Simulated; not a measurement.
# Band structure of P

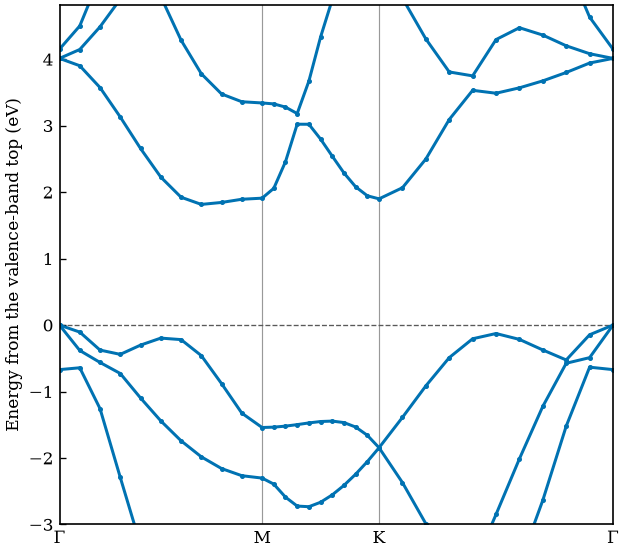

A single layer of P with a hexagonal cell, 1.2 Å from its lowest to its highest nuclei, a = 3.219 Å in the plane. These bands were taken from a PBEsol calculation by the program (a plane-wave cutoff of 420 eV and 9 × 9 × 1 k-points). Dots are the computed points. Zero is the top of the valence band.

Along this path the valence-band top lies at Γ and the conduction-band bottom between M and Γ (about 30 % of the way from M). That makes an indirect gap of 1.82 eV. Vertical transitions start at 2.14 eV, between M and Γ (about 40 % of the way from M). PBEsol as a rule gives too small a gap, so the measured one is probably larger.

```
point  highest filled (eV)  lowest empty (eV)  difference (eV)
    Γ                 0.00               4.01             4.01
    M                −1.54               1.91             3.45
    K                −1.84               1.90             3.74
```

Measured cost: 0.99 s on 4 threads of Arm Neoverse V2, shared host (SCF and bands, PBEsol, P, 2 atoms, k-mesh 9×9×1, cutoff 420 eV).
